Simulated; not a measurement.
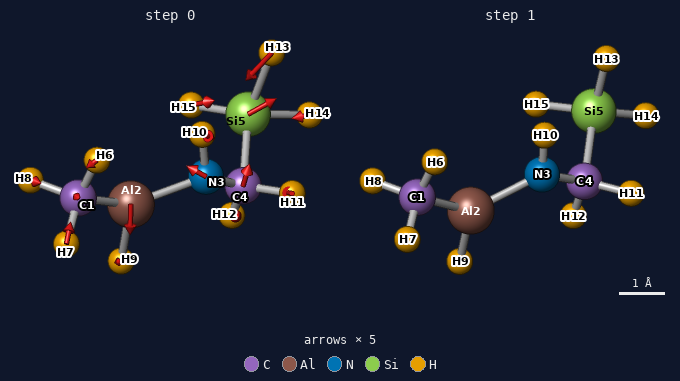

The structure of C2H10AlNSi before (left) and after (right) a relaxation, at one scale. The red arrows give the displacements, 5 times their true length.

A ball-and-stick model, seen from a free direction.

Level of theory: RKS r2SCAN50-d4/def2-SVPD.

Input
```yaml
crystal:
  periodic: [false, false, false]
  atoms:
    - {symbol: C, position_ang: [-2.297967, 1.272680, 1.663493]}
    - {symbol: Al, position_ang: [-1.423520, 0.423593, 0.395683]}
    - {symbol: N, position_ang: [0.085802, -0.594432, 0.234379]}
    - {symbol: C, position_ang: [0.659793, -1.220701, -0.840227]}
    - {symbol: Si, position_ang: [2.268565, -0.308871, -1.344000]}
    - {symbol: H, position_ang: [-1.587354, 1.244438, 2.610413]}
    - {symbol: H, position_ang: [-3.429776, 0.849277, 1.967623]}
    - {symbol: H, position_ang: [-2.456704, 2.436279, 1.389821]}
    - {symbol: H, position_ang: [-2.257906, 0.124079, -1.041629]}
    - {symbol: H, position_ang: [0.597841, -0.144788, 1.207414]}
    - {symbol: H, position_ang: [0.946576, -2.338049, -0.248631]}
    - {symbol: H, position_ang: [0.202374, -1.229485, -1.779230]}
    - {symbol: H, position_ang: [3.375377, -0.201305, 0.052640]}
    - {symbol: H, position_ang: [3.257663, -1.309165, -2.246699]}
    - {symbol: H, position_ang: [1.976435, 1.005270, -2.151236]}
basis:
  gaussian: {orbitals: def2-SVPD, nuclear_model: gaussian}
hamiltonian: {xc: {name: r2SCAN50}, dispersion: d4}
accuracy: high
relax: {f_tol: 0.001, max_steps: 2}
```

Command:
```bash
dft run in.yaml --threads 4 --pin off --events-out ev --progress --plain --max-ram 10444MiB
```

Question: What changed between the two?

Answer: The relaxation stopped without meeting its thresholds, so the last structure isn't shown to be converged. The input was poor on purpose: steps. The energy falls by 367.8 kJ/mol in 1 geometry step. Largest force component: 6.1 eV/Å at the start, 2.7 eV/Å at the end. H13 moves most after the best rigid fit: 0.19 Å. Largest moves by element: H 0.19 Å, Si 0.15 Å, Al 0.15 Å, C 0.12 Å, N 0.11 Å. Among the contacts that change: Si5–H13 1.785 → 1.504 Å, Si5–H14 1.671 → 1.512 Å, C4–H11 1.296 → 1.173 Å, N3–H10 1.188 → 1.071 Å. Among the angles between lasting bonds that change: Al2–N3–H10 94.2° → 108.3°, H11–C4–H12 120.0° → 108.0°, H13–Si5–H14 95.3° → 107.1°.

The run behind this (15 atoms in its input) lasted 25 s of wall time on 4 threads of Intel Xeon 6975P-C. The host was shared, so the time is rough. The program was a development build.
